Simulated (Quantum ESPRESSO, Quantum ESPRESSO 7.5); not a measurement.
# 1T-HfS2, 2 layers, AA stacking against a metal electrode, stepped through the charge of the slab

Aim: how the results for 1T-HfS2, 2 layers, AA stacking against a metal electrode change with the charge of the slab.

Main program and level: Quantum ESPRESSO 7.5; plane-wave DFT, PBE, GBRV ultrasoft pseudopotentials (geometry by pw.x at PBE-D3(BJ), GBRV ultrasoft).

## Step 1: Set-up

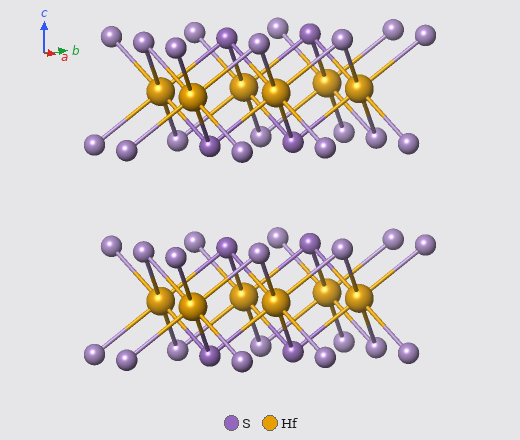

The starting structure, seen from the side, with the c axis up (sulfur purple, hafnium orange). 1×2×1 cells are drawn. Some periodic images of atoms are drawn too.

The cell holds 6 atoms: 4 S and 2 Hf. Its edges and angles: a = 3.640 Å, b = 3.640 Å, c = 25.624 Å, α = 90.0°, β = 90.0°, γ = 120.0°. It derives from HfS2. Vacuum lies along c.

Set-up: The slab is relaxed neutral under PBE-D3(BJ), then held. ESM with bc3: vacuum below and a metal electrode about 6 Å above the top atoms. Fermi-Dirac smearing of 0.004 Ry and a dense mesh. Charges are set per cell from the starting area.

Members 2, 3, 4.5, 6, 7 and 8 took the same steps and show in the table alone.

## Step 2: Variable-cell relaxation of the reference

What the set-up leaves free in this member is relaxed.

ref.relax.in

```
&control
  prefix = 'ref.relax'
  outdir = './out'
  pseudo_dir = './pseudo'
  nstep = 80
  forc_conv_thr = 0.0004
  calculation = 'vc-relax'
  etot_conv_thr = 1e-06
/
&system
  ibrav = 0
  nat = 6
  ntyp = 2
  ecutwfc = 50
  ecutrho = 250
  vdw_corr = 'grimme-d3'
  dftd3_version = 4
  occupations = 'smearing'
  smearing = 'fd'
  degauss = 0.004
/
&electrons
  conv_thr = 1e-09
  mixing_beta = 0.4
  electron_maxstep = 120
  mixing_mode = 'plain'
/
&ions
/
&cell
  cell_dofree = '2Dxy'
  press_conv_thr = 0.3
/
ATOMIC_SPECIES
  S   32.0600  s_pbe_v1.4.uspp.F.UPF
  Hf  178.4900  hf_pbe_v1.uspp.F.UPF
CELL_PARAMETERS angstrom
  3.64000000000000 0.00000000000000 0.00000000000000
  -1.82000000000000 3.15233246977536 0.00000000000000
  0.00000000000000 0.00000000000000 25.62431838148349
ATOMIC_POSITIONS crystal
  S   0.666666666700 0.333333333300 0.312203426483
  Hf  0.000000000000 0.000000000000 0.374881370593
  S   0.333333333300 0.666666666700 0.437559314703
  S   0.666666666700 0.333333333300 0.562440685297
  Hf  0.000000000000 0.000000000000 0.625118629407
  S   0.333333333300 0.666666666700 0.687796573517
K_POINTS automatic
  12 12 1 0 0 0
```

Command:

```
> OMP_NUM_THREADS=1 mpirun -n 4 pw.x -nk 4 -in ref.relax.in > ref.relax.out
```

Log:

```text
Program PWSCF v.7.5 starts
[citation notice left out]

     Parallel version (MPI & OpenMP), running on       4 processor cores
     Number of MPI processes:                 4
     Threads/MPI process:                     1

     MPI processes distributed on     1 nodes
[...]
Current dimensions of program PWSCF are:
     Max number of different atomic species (ntypx) = 10
     Max number of k-points (npk) =  40000
     Max angular momentum in pseudopotentials (lmaxx) =  4
     Message from routine setup:
     using ibrav=0 with symmetry is DISCOURAGED, use correct ibrav instead

     K-points division:     npool     =       4
     Subspace diagonalization in iterative solution of the eigenvalue problem:
     a serial algorithm will be used

     G-vector sticks info
     --------------------
     sticks:   dense  smooth     PW     G-vecs:    dense   smooth      PW
     Sum         817     649    199               132495    94789   15317

     Using Slab Decomposition

     bravais-lattice index     =            0
     lattice parameter (alat)  =       6.8786  a.u.
     unit-cell volume          =    1984.1857 (a.u.)^3
     number of atoms/cell      =            6
     number of atomic types    =            2
     number of electrons       =        48.00
     number of Kohn-Sham states=           29
     kinetic-energy cutoff     =      50.0000  Ry
     charge density cutoff     =     250.0000  Ry
     scf convergence threshold =      1.0E-09
     mixing beta               =       0.4000
     number of iterations used =            8  plain     mixing
     energy convergence thresh.=      1.0E-06
     force convergence thresh. =      4.0E-04
     press convergence thresh. =      3.0E-01
     Exchange-correlation= SLA  PW   PBE  PBE
                           (   1   4   3   4   0   0   0)
     nstep                     =           80

     celldm(1)=   6.878603  celldm(2)=   0.000000  celldm(3)=   0.000000
     celldm(4)=   0.000000  celldm(5)=   0.000000  celldm(6)=   0.000000

     crystal axes: (cart. coord. in units of alat)
               a(1) = (   1.000000   0.000000   0.000000 )
               a(2) = (  -0.500000   0.866025   0.000000 )
               a(3) = (   0.000000   0.000000   7.039648 )

     reciprocal axes: (cart. coord. in units 2 pi/alat)
               b(1) = (  1.000000  0.577350 -0.000000 )
               b(2) = (  0.000000  1.154701  0.000000 )
               b(3) = (  0.000000 -0.000000  0.142053 )

     PseudoPot. # 1 for S  read from file:
     ./pseudo/s_pbe_v1.4.uspp.F.UPF
     Pseudo is Ultrasoft + core correction, Zval =  6.0
     Generated by new atomic code, or converted to UPF format
     Using radial grid of  907 points,  6 beta functions with:
                l(1) =   0
                l(2) =   0
                l(3) =   1
                l(4) =   1
                l(5) =   2
                l(6) =   2
     Q(r) pseudized with  8 coefficients,  rinner =    1.300   1.300   1.300
                                                       1.300   1.300

     PseudoPot. # 2 for Hf read from file:
     ./pseudo/hf_pbe_v1.uspp.F.UPF
     Pseudo is Ultrasoft + core correction, Zval = 12.0
     Generated by new atomic code, or converted to UPF format
     Using radial grid of  921 points,  8 beta functions with:
                l(1) =   0
                l(2) =   0
                l(3) =   0
                l(4) =   1
                l(5) =   1
                l(6) =   2
                l(7) =   2
                l(8) =   3
     Q(r) pseudized with  6 coefficients,  rinner =    1.200   1.200   1.200
                                                       1.200   1.200   1.200
                                                       1.200

     atomic species   valence    mass     pseudopotential
     S                 6.00    32.06000     S ( 1.00)
     Hf               12.00   178.49000     Hf( 1.00)

     12 Sym. Ops., with inversion, found

   Cartesian axes

     site n.     atom                  positions (alat units)
         1        S      tau(   1) = (   0.5000000   0.2886751   2.1978022  )
         2        Hf     tau(   2) = (   0.0000000   0.0000000   2.6390329  )
         3        S      tau(   3) = (  -0.0000000   0.5773503   3.0802635  )
         4        S      tau(   4) = (   0.5000000   0.2886751   3.9593844  )
         5        Hf     tau(   5) = (   0.0000000   0.0000000   4.4006151  )
         6        S      tau(   6) = (  -0.0000000   0.5773503   4.8418457  )

     --------------------------------------------
     DFT-D3 Dispersion Correction (3-body terms):
     --------------------------------------------
       Reference C6 values for interpolation:

         atom   Coordination number   C6
         S          0.000           268.01
         S          0.995           261.99
         S          1.990           251.62
         Hf         0.000          2882.48
         Hf         1.925          1560.77
         Hf         3.884           841.95

       Values used:

         atom   Coordination number  R0_AB[au]  C6      C8
         S          3.061            3.128    251.62  12327.26
         Hf         8.960            4.011    841.95 170130.07
         S          3.099            3.128    251.62  12327.26
         S          3.099            3.128    251.62  12327.26
         Hf         8.960            4.011    841.95 170130.07
         S          3.061            3.128    251.62  12327.26

         Molecular C6 ( Ry / a.u.^6 ) =     14721.22

     number of k points=    19  Fermi-Dirac smearing, width (Ry)=  0.0040
                       cart. coord. in units 2pi/alat
        k(    1) = (   0.0000000   0.0000000   0.0000000), wk =   0.0138889
        k(    2) = (   0.0000000   0.0962250   0.0000000), wk =   0.0833333
        k(    3) = (   0.0000000   0.1924501   0.0000000), wk =   0.0833333
        k(    4) = (   0.0000000   0.2886751   0.0000000), wk =   0.0833333
        k(    5) = (   0.0000000   0.3849002   0.0000000), wk =   0.0833333
        k(    6) = (   0.0000000   0.4811252   0.0000000), wk =   0.0833333
        k(    7) = (   0.0000000  -0.5773503   0.0000000), wk =   0.0416667
        k(    8) = (   0.0833333   0.1443376   0.0000000), wk =   0.0833333
        k(    9) = (   0.0833333   0.2405626   0.0000000), wk =   0.1666667
        k(   10) = (   0.0833333   0.3367877   0.0000000), wk =   0.1666667
[...]
k(   19) = (   0.3333333   0.5773503   0.0000000), wk =   0.0277778

     Dense  grid:   132495 G-vectors     FFT dimensions: (  36,  36, 243)

[...]
total cpu time spent up to now is      136.1 secs

     per-process dynamical memory:   177.7 Mb

     Self-consistent Calculation

     iteration #  1     ecut=    50.00 Ry     beta= 0.40
     Davidson diagonalization with overlap
     ethr =  1.00E-06,  avg # of iterations =  9.2

     negative rho (up, down):  2.329E-01 0.000E+00

     total cpu time spent up to now is      144.9 secs

     total energy              =    -415.12556113 Ry
     estimated scf accuracy    <       0.00409689 Ry

[...]
iteration # 12     ecut=    50.00 Ry     beta= 0.40
[...]
negative rho (up, down):  2.329E-01 0.000E+00

[...]
End of self-consistent calculation

[...]
the Fermi energy is     0.5167 ev

!    total energy              =    -415.12706811 Ry
     estimated scf accuracy    <          4.0E-11 Ry
     smearing contrib. (-TS)   =      -0.00000102 Ry
     internal energy E=F+TS    =    -415.12706709 Ry

     The total energy is F=E-TS. E is the sum of the following terms:
     one-electron contribution =   -1799.59335055 Ry
     hartree contribution      =     902.70936760 Ry
     xc contribution           =    -185.16463489 Ry
     ewald contribution        =     667.03461296 Ry
     DFT-D3 Dispersion         =      -0.11306220 Ry

     convergence has been achieved in  12 iterations

     negative rho (up, down):  2.329E-01 0.000E+00

     Forces acting on atoms (cartesian axes, Ry/au):

     atom    1 type  1   force =    -0.00000000   -0.00000000    0.03245984
     atom    2 type  2   force =     0.00000000    0.00000000    0.00145349
     atom    3 type  1   force =     0.00000000    0.00000000   -0.02965700
     atom    4 type  1   force =     0.00000000    0.00000000    0.02965700
     atom    5 type  2   force =     0.00000000    0.00000000   -0.00145349
     atom    6 type  1   force =    -0.00000000   -0.00000000   -0.03245984

     Total force =     0.062214     Total SCF correction =     0.000011

     Computing stress (Cartesian axis) and pressure

     negative rho (up, down):  2.329E-01 0.000E+00
          total   stress  (Ry/bohr**3)                   (kbar)     P=      -16.97
  -0.00007045  -0.00000000   0.00000000          -10.36       -0.00        0.00
  -0.00000000  -0.00007045   0.00000000           -0.00      -10.36        0.00
  -0.00000000  -0.00000000  -0.00020529           -0.00       -0.00      -30.20

     Energy error            =      1.5E-02 Ry
     Gradient error          =      3.2E-02 Ry/Bohr
     Cell gradient error     =      1.0E+01 kbar

     number of scf cycles    =   3
     number of bfgs steps    =   2

     enthalpy           old  =    -415.1123800833 Ry
     enthalpy           new  =    -415.1270681075 Ry

     CASE: enthalpy          _new < enthalpy          _old

     new trust radius        =       0.1121573107 bohr
     new conv_thr            =       0.0000000008 Ry

     new unit-cell volume =   1915.25325 a.u.^3 (   283.81125 Ang^3 )
     density =      2.83895 g/cm^3

CELL_PARAMETERS (angstrom)
   3.576212579  -0.000000000   0.000000000
  -1.788106290   3.097090943   0.000000000
   0.000000000   0.000000000  25.624318381

ATOMIC_POSITIONS (crystal)
S                0.6666666667        0.3333333333        0.3175205422
Hf               0.0000000000        0.0000000000        0.3750515402
S                0.3333333333        0.6666666667        0.4325235730
S                0.6666666667        0.3333333333        0.5674764270
Hf              -0.0000000000       -0.0000000000        0.6249484598
S                0.3333333333        0.6666666667        0.6824794578

[...]
NEW-OLD atomic charge density approx. for the potential
     New effective cutoffs (rho, wfc):  258.70   51.79

     Check: negative core charge=   -0.000004

     negative rho (up, down):  2.334E-01 0.000E+00

     total cpu time spent up to now is      194.8 secs

     per-process dynamical memory:   177.7 Mb

[...]
!    total energy              =    -415.13406545 Ry
[...]
Total force =     0.003717     Total SCF correction =     0.000029
[...]
number of bfgs steps    =   3
[...]
new trust radius        =       0.0150622389 bohr
[...]
!    total energy              =    -415.13437131 Ry
[...]
Total force =     0.006267     Total SCF correction =     0.000010
[...]
number of bfgs steps    =   4
[...]
new trust radius        =       0.0283085741 bohr
[...]
!    total energy              =    -415.13479459 Ry
[...]
Total force =     0.009355     Total SCF correction =     0.000012
[...]
number of bfgs steps    =   5
[...]
new trust radius        =       0.0311394315 bohr
[...]
!    total energy              =    -415.13784128 Ry
[...]
Total force =     0.005005     Total SCF correction =     0.000013
[...]
number of bfgs steps    =  29
[...]
new trust radius        =       0.0475483102 bohr
[...]
Self-consistent Calculation

     iteration #  1     ecut=    50.00 Ry     beta= 0.40
     Davidson diagonalization with overlap
     ethr =  1.00E-06,  avg # of iterations =  8.8

     negative rho (up, down):  2.353E-01 0.000E+00

     total cpu time spent up to now is     1862.3 secs

     total energy              =    -415.12335968 Ry
     estimated scf accuracy    <       0.02989988 Ry

[...]
iteration # 14     ecut=    50.00 Ry     beta= 0.40
[...]
negative rho (up, down):  2.354E-01 0.000E+00

[...]
End of self-consistent calculation

          k = 0.0000 0.0000 0.0000 ( 11887 PWs)   bands (ev):

   -61.8944 -61.8944 -30.5675 -30.5674 -30.4533 -30.4533 -30.4533 -30.4533
   -13.0174 -12.8720 -11.6552 -11.4354  -4.5414  -3.9201  -2.6032  -2.6032
    -2.5789  -2.5789  -1.4109  -0.4448  -0.0523  -0.0523   0.0245   0.0245
     2.0765   2.0765   2.1007   2.1007   2.6842

          k =-0.0000 0.0974 0.0000 ( 11895 PWs)   bands (ev):

   -61.8939 -61.8939 -30.5647 -30.5645 -30.4679 -30.4679 -30.4566 -30.4566
   -12.9345 -12.7895 -11.6537 -11.4432  -4.4473  -3.8424  -2.8389  -2.7373
    -2.5648  -2.5350  -1.1515  -0.6061  -0.4965  -0.3137  -0.2610  -0.1709
     2.0900   2.1173   2.3309   2.3556   2.8254

          k =-0.0000 0.1948 0.0000 ( 11863 PWs)   bands (ev):

   -61.8925 -61.8925 -30.5569 -30.5568 -30.5075 -30.5075 -30.4655 -30.4655
   -12.7012 -12.5580 -11.6482 -11.4639  -4.1931  -3.6544  -3.2274  -2.9805
    -2.4734  -2.4293  -1.6112  -1.5212  -0.7835  -0.6510  -0.5470  -0.2681
     1.9122   1.9261   2.8630   2.8725   3.1738

          k =-0.0000 0.2923 0.0000 ( 11825 PWs)   bands (ev):

   -61.8907 -61.8907 -30.5619 -30.5618 -30.5454 -30.5453 -30.4776 -30.4776
   -12.3668 -12.2302 -11.6308 -11.4844  -3.9594  -3.5487  -3.4660  -3.1290
    -2.5812  -2.3972  -2.3335  -2.3038  -0.9647  -0.8510  -0.7916  -0.4433
     1.6006   1.6445   3.3670   3.4055   3.5508

          k =-0.0000 0.3897 0.0000 ( 11854 PWs)   bands (ev):

   -61.8888 -61.8888 -30.6142 -30.6142 -30.5352 -30.5351 -30.4897 -30.4897
   -12.0370 -11.9196 -11.5658 -11.4589  -4.2080  -4.0053  -3.5258  -3.1663
    -2.8198  -2.4012  -2.3193  -2.3140  -1.1980  -1.1088  -0.9836  -0.7600
     1.3299   1.4087   3.7868   3.8360   3.9268

          k =-0.0000 0.4871 0.0000 ( 11850 PWs)   bands (ev):

   -61.8874 -61.8874 -30.6525 -30.6524 -30.5273 -30.5273 -30.4986 -30.4986
   -11.8647 -11.7864 -11.4036 -11.3256  -4.6939  -4.5903  -3.4432  -3.0778
    -2.5032  -2.4568  -2.3647  -2.2554  -1.5708  -1.1311  -1.0302  -0.9927
     1.1756   1.2614   4.1177   4.1448   4.2554

[...]
the Fermi energ
[key lines of the parts left out:]
total energy              =    -415.13813736 Ry
the Fermi energy is     0.5691 ev
convergence has been achieved in  13 iterations
```

Run time: 37 min. Hardware: 4 MPI ranks of Arm Neoverse V1, shared host; peak memory 1.5 GiB.

Relaxation path (22 of 36):

```csv
step,energy less that of the first step (eV),largest force (eV/Å),volume (Å³)
1,0.0000,1.7791,294.03
3,-0.4756,0.8346,287.66
4,-0.5708,0.0511,283.81
6,-0.5808,0.1479,286.63
8,-0.5887,0.0701,290.41
9,-0.5892,0.0395,290.57
11,-0.5901,0.0855,290.43
13,-0.5925,0.1274,290.24
14,-0.5947,0.1494,290.11
16,-0.6036,0.1912,289.68
18,-0.6076,0.0908,290.27
19,-0.6084,0.0367,290.53
21,-0.6089,0.0534,290.42
23,-0.6101,0.0686,290.06
24,-0.6112,0.0777,289.72
26,-0.6143,0.0962,288.48
28,-0.6175,0.0958,286.71
29,-0.6194,0.0867,286.15
31,-0.6262,0.0343,286.83
33,-0.6310,0.0215,290.03
34,-0.6311,0.0065,290.24
36,-0.6324,0.0010,290.23
```

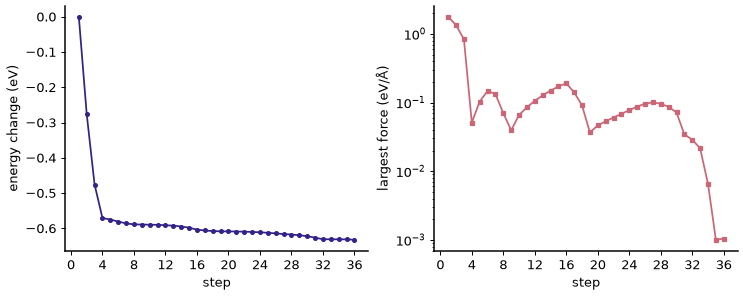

Energy and largest force along the relaxation.

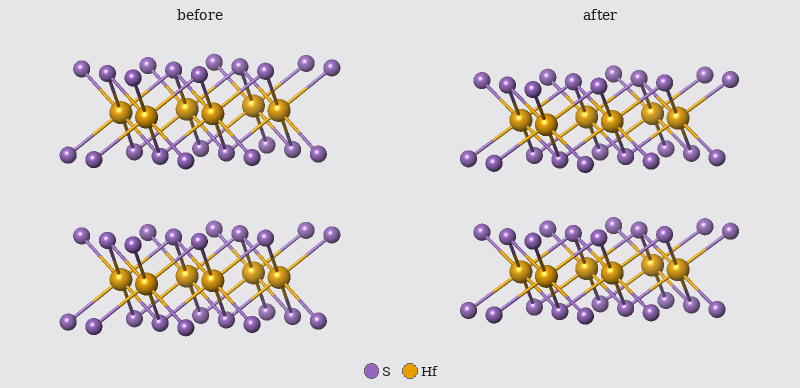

Before and after, at one scale.

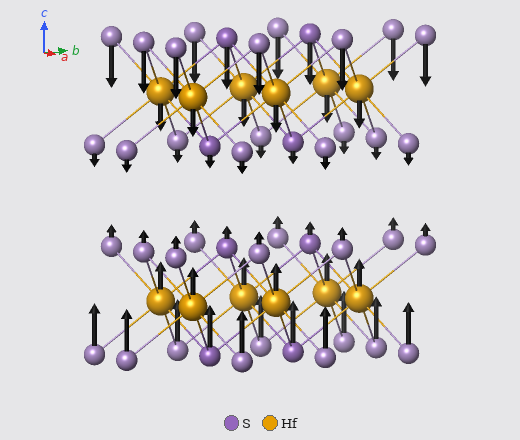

Displacements in the relaxation, exaggerated, measured against the changing cell; the longest in the cell stands for 0.45 Å. 1×2×1 cells are drawn. Some periodic images of atoms are drawn too.

```csv
cell as run,before,after,change
a (Å),3.640,3.616,-0.6 %
b (Å),3.640,3.616,-0.6 %
```

The atoms that moved most (Å, along periodic axes as changes of fractional coordinates times the final cell, across vacuum about the mean position):

```csv
atom,dx,dy,dz,length
S6,0.000,0.000,-0.447,0.447
S1,0.000,0.000,0.447,0.447
Hf5,0.000,0.000,-0.295,0.295
Hf2,0.000,0.000,0.295,0.295
S3,0.000,0.000,0.140,0.140
S4,0.000,0.000,-0.140,0.140
```

The relaxed structure:

```xyz
6
Lattice="3.6164 0.0000 0.0000 -1.8082 3.1319 0.0000 0.0000 0.0000 25.6243" Properties=species:S:1:pos:R:3
S     1.8082    1.0440    8.4466
Hf    0.0000    0.0000    9.9006
S     0.0000    2.0879   11.3520
S     1.8082    1.0440   14.2723
Hf    0.0000    0.0000   15.7237
S     0.0000    2.0879   17.1777
```

 The last row is no step: it is a fresh SCF in the final cell with a new plane-wave basis, -1 meV from the row before.

Numbers from this step:

```
free energy  : -5648.2483 eV
Fermi energy : 0.4817 eV
```

(Part 1 of 3 ends here.)

[Logs are printed without paths, hosts, clocks, repeated set-up lines and the standing remarks that a program may print on its own settings, such as how far it seeks lower states.]

[Hosts, paths, dates, database ids (printed as entryN), source tags and the programs' standing remarks are cut or masked in the printed files.]

[Maps of the electrostatic potential energy from the unnamed code leave out the sawtooth potential of an applied field or a dipole correction, so their vacuum need not be flat; planar profiles and work functions include it.]
